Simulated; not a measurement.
# Calculations on TiSiNH7O2ClF

### Relaxation

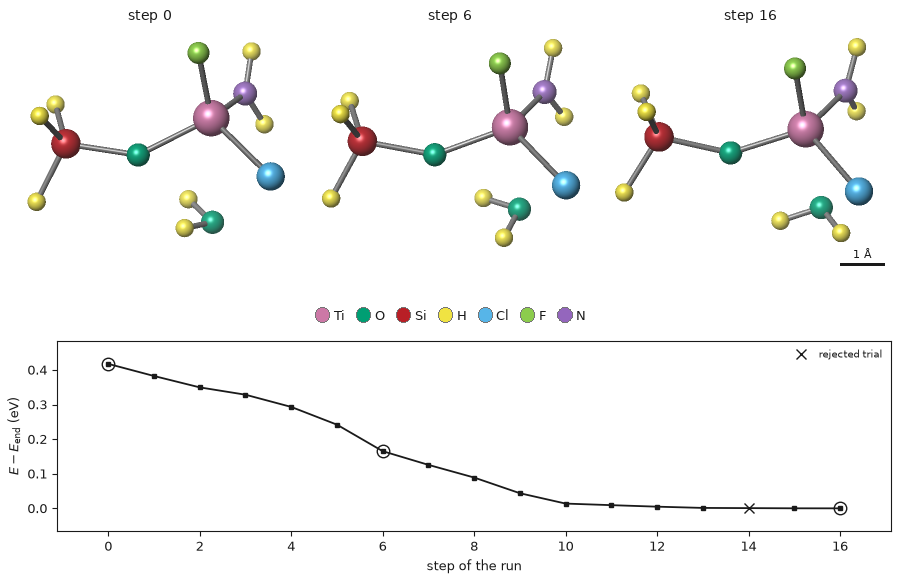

Frames of a relaxation of TiSiNH7O2ClF, marked on the history of the run. Style: ball-and-stick. Shown at a tilt.

The run was meant to prepare an end point of a later path (reaction) calculation, from a guessed geometry; whether the relaxed structure still is that end point isn't judged here.

Level of theory: RKS PBE/def2-SVP.

Input file:
```yaml
crystal:
  periodic: [false, false, false]
  atoms:
    - { symbol: Ti, position_ang: [-0.270808, 0.02893, 0.015091] }
    - { symbol: O, position_ang: [-0.305821, -0.291801, 1.873451] }
    - { symbol: Si, position_ang: [-1.270269, -0.279752, 3.250527] }
    - { symbol: H, position_ang: [-2.46035, -1.183479, 3.051706] }
    - { symbol: H, position_ang: [-0.463632, -0.789156, 4.41389] }
    - { symbol: H, position_ang: [-1.754725, 1.111905, 3.553425] }
    - { symbol: Cl, position_ang: [1.751534, 0.682977, -0.613787] }
    - { symbol: F, position_ang: [-1.461776, 1.257381, -0.332935] }
    - { symbol: "N", position_ang: [-0.850821, -1.438655, -0.966859] }
    - { symbol: H, position_ang: [-1.712422, -1.529254, -1.516541] }
    - { symbol: H, position_ang: [-0.219045, -2.245201, -1.081619] }
    - { symbol: O, position_ang: [1.285045, -2.5014, 0.948554] }
    - { symbol: H, position_ang: [0.436511, -2.912587, 1.205948] }
    - { symbol: H, position_ang: [1.329677, -1.754008, 1.599951] }
basis:
  gaussian: { orbitals: def2-SVP }
hamiltonian:
  xc: pbe
relax:
  f_tol: 0.03
  max_steps: 50
```

Run as
```bash
dft run input.yaml --threads 4 --pin off --max-ram 5120MiB --backend cpu --events-out ev --progress --plain --runs-dir out
```

Q: Describe the path.

A: The atom that moves furthest after the best rigid fit is H14 (1.30 Å). Largest moves by element: H 1.30 Å, Cl 0.46 Å, O 0.46 Å, Ti 0.43 Å, F 0.39 Å, Si 0.23 Å. Near-neighbour distances that change, for instance: Ti1–O12 3.114 → 2.360 Å, Ti1–H13 3.251 → 2.632 Å, Ti1–H14 2.873 → 2.644 Å, Ti1–Cl7 2.217 → 2.289 Å. Bond angles that change, for instance: Cl7–Ti1–F8 111.0° → 102.8°, F8–Ti1–N9 103.7° → 97.5°, Cl7–Ti1–N9 111.6° → 117.2°. Among other motions, torsion angles change about O2–Si3 by about 25°, Ti1–O2 by about 25°. After 15 accepted moves (16 points after the start) the energy has fallen by 0.417 eV. Largest force component: 1.1 eV/Å at the start, 0.02 eV/Å at the end. The line search rejected the trial step at point 14 of the run, counted from 0. From step 0 to 6: H14 moves most (0.52 Å), energy −0.252 eV. From step 6 to 16: H14 moves most (0.85 Å), energy −0.165 eV.

Limits of the set-up: the start holds two separate molecules, 2.2 Å apart at their closest, whose relative position is a soft coordinate and is computed without a dispersion correction.

### Relaxation

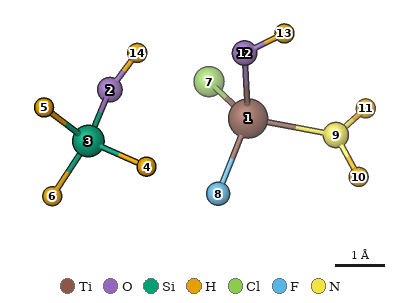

TiSiNH7O2ClF, before the relaxation. Style: ball-and-stick. Shown at a tilt.

The run was meant to prepare an end point of a later path (reaction) calculation, from a guessed geometry; whether the relaxed structure still is that end point isn't judged here.

These are results of RKS PBE/def2-SVP, not measurements.

The input:
```yaml
crystal:
  periodic: [false, false, false]
  atoms:
    - { symbol: Ti, position_ang: [-0.196177, -0.814218, -0.226383] }
    - { symbol: O, position_ang: [0.349782, 0.062835, 2.711528] }
    - { symbol: Si, position_ang: [-1.025563, -0.038201, 3.698157] }
    - { symbol: H, position_ang: [-1.995423, -1.097579, 3.234734] }
    - { symbol: H, position_ang: [-0.644284, -0.356756, 5.124054] }
    - { symbol: H, position_ang: [-1.673558, 1.312982, 3.648993] }
    - { symbol: Cl, position_ang: [1.375758, 0.647796, -0.777497] }
    - { symbol: F, position_ang: [-1.725237, -0.181121, 0.381728] }
    - { symbol: "N", position_ang: [-0.675101, -1.656472, -1.812061] }
    - { symbol: H, position_ang: [-1.654179, -1.825226, -2.078763] }
    - { symbol: H, position_ang: [-0.036013, -1.873038, -2.589845] }
    - { symbol: O, position_ang: [0.510844, -2.15082, 0.893834] }
    - { symbol: H, position_ang: [0.605621, -3.067503, 0.576165] }
    - { symbol: H, position_ang: [0.816631, -0.806781, 2.616155] }
basis:
  gaussian: { orbitals: def2-SVP }
hamiltonian:
  xc: pbe
relax:
  f_tol: 0.03
  max_steps: 50
```

Command:
```bash
dft run input.yaml --threads 4 --pin off --max-ram 5120MiB --backend cpu --events-out ev --progress --plain --runs-dir out
```

Where does the relaxation end?

Answer. The atom that moves furthest after the best rigid fit is H5 (0.65 Å). Largest moves by element: H 0.65 Å, O 0.56 Å, F 0.45 Å, Cl 0.40 Å, Ti 0.33 Å, N 0.28 Å. Some distances before and after: Ti1–O2 3.114 → 2.372 Å, Ti1–H14 3.018 → 2.568 Å, Ti1–O12 1.882 → 1.843 Å, Ti1–Cl7 2.216 → 2.237 Å. New bonds form, among them: Ti1–O2 (3.11 → 2.37 Å). Bond angles that change, for instance: F8–Ti1–N9 103.5° → 97.1°, Cl7–Ti1–N9 105.6° → 100.1°, Cl7–Ti1–F8 117.6° → 122.9°. After 12 geometry steps the energy has fallen by 21.3 kJ/mol. Largest force component: 0.93 eV/Å at the start, 0.029 eV/Å at the end.

Step by step:

| step | E − E(0), kJ/mol | largest force component, eV/Å |
| --- | --- | --- |
| 0 | 0.00 | 0.9291 |
| 1 | -9.65 | 0.4595 |
| 2 | -14.00 | 0.6843 |
| 3 | -17.08 | 0.2200 |
| 4 | -18.49 | 0.4211 |
| 5 | -19.74 | 0.1987 |
| 6 | -20.57 | 0.0781 |
| 7 | -20.76 | 0.1584 |
| 8 | -21.02 | 0.1733 |
| 9 | -21.11 | 0.0928 |
| 10 | -21.19 | 0.0517 |
| 11 | -21.24 | 0.0306 |
| 12 | -21.27 | 0.0288 |

Final geometry:

```xyz
14

Ti   -0.1960   -0.8555    0.1008
O     0.1955   -0.3681    2.3893
Si   -1.0435    0.0261    3.5006
H    -2.0862   -1.0526    3.5801
H    -0.4252    0.1951    4.8617
H    -1.6181    1.3225    3.0317
Cl    1.2675    0.7591   -0.4068
F    -1.8616   -0.5188    0.6404
N    -0.6275   -1.4576   -1.6175
H    -1.5820   -1.6945   -1.9119
H     0.0136   -1.4890   -2.4183
O     0.6060   -2.3374    0.8475
H     0.7582   -3.1303    0.3033
H     0.6325   -1.2429    2.4999
```

After the run, drawn alike:

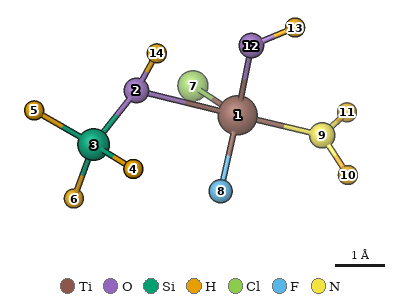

Limits of the set-up: the start holds two separate molecules, 2.2 Å apart at their closest, whose relative position is a soft coordinate and is computed without a dispersion correction.

### Path

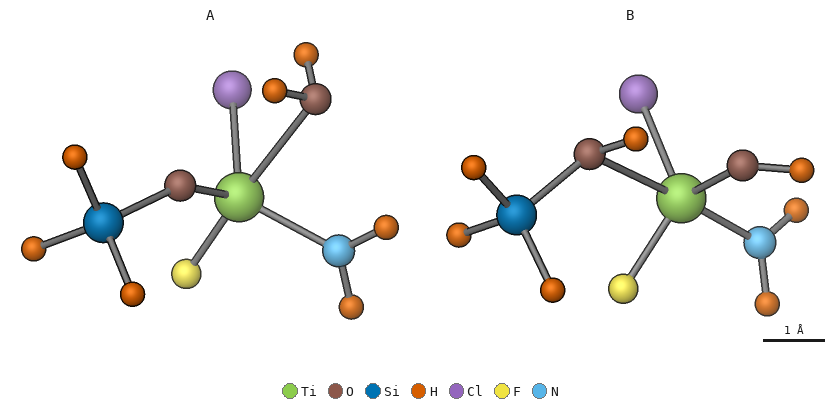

The two relaxed end points of a path for TiSiNH₇O₂ClF, made up at the start of TiSiNH₅OClF and H2O. Style: ball-and-stick. Shown at a tilt.

All numbers below come from RKS PBE/def2-SVP.

Run with 5 movable images; climbing image; force threshold 0.05 eV/Å; iteration limit 60.

Start:
```xyz
14

Ti   -0.1871   -0.3283    0.2311
O    -0.5344   -0.6698    1.9977
Si   -1.5008   -0.2846    3.3206
H    -2.8052   -1.0305    3.2380
H    -0.7790   -0.6972    4.5751
H    -1.7736    1.1940    3.3682
Cl    1.8959    0.5069   -0.2185
F    -1.2342    1.0324   -0.1181
N    -0.9140   -1.5198   -1.0076
H    -1.6645   -1.2979   -1.6700
H    -0.6227   -2.5011   -1.0575
O     1.1400   -2.2367    0.6367
H     1.0102   -2.2255    1.6083
H     2.0024   -1.7859    0.4967
```

End:
```xyz
14

Ti   -0.1452   -0.8407    0.1139
O     0.1562   -0.4480    2.4339
Si   -1.1117   -0.0076    3.4941
H    -2.2232   -1.0183    3.4854
H    -0.5559    0.0805    4.8894
H    -1.5780    1.3367    3.0400
Cl    1.4418    0.6901   -0.2660
F    -1.8121   -0.4130    0.5799
N    -0.5235   -1.3621   -1.6429
H    -1.4744   -1.5279   -1.9925
H     0.1553   -1.4112   -2.4111
O     0.5215   -2.3929    0.8505
H     0.6515   -3.1775    0.2887
H     0.5308   -1.3521    2.5374
```

What barrier does the band find between them, and by what path?

The energy climbs by 64.4 kJ/mol to image 4 and then falls by 28.8 kJ/mol, so the end point sits at +35.6 kJ/mol. A hydrogen atom shifts from one atom to another. Breaking: O12–H14 (0.98 → 1.28 at the top → 1.98 Å). Forming: O2–H14 (3.15 → 1.16 at the top → 0.98 Å). The band is converged.

Energies of the converged images:

| image | path (Å) | E (kJ/mol) |
| --- | --- | --- |
| 0 | 0.00 | 0.0 |
| 1 | 1.00 | 3.8 |
| 2 | 1.99 | 16.8 |
| 3 | 2.99 | 22.2 |
| 4 | 3.98 | 64.4 |
| 5 | 5.13 | 40.6 |
| 6 | 6.28 | 35.6 |

The geometry at the top of the path:

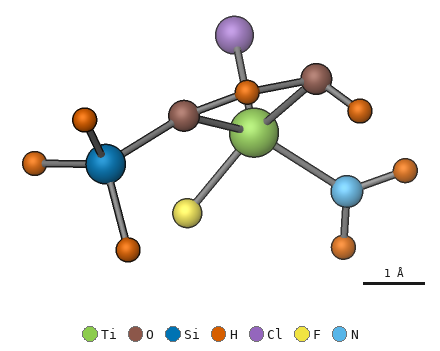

Cost: 5.8 min on 4 threads of Arm Neoverse V2, with other jobs on the host, peak memory 0.27 GiB.
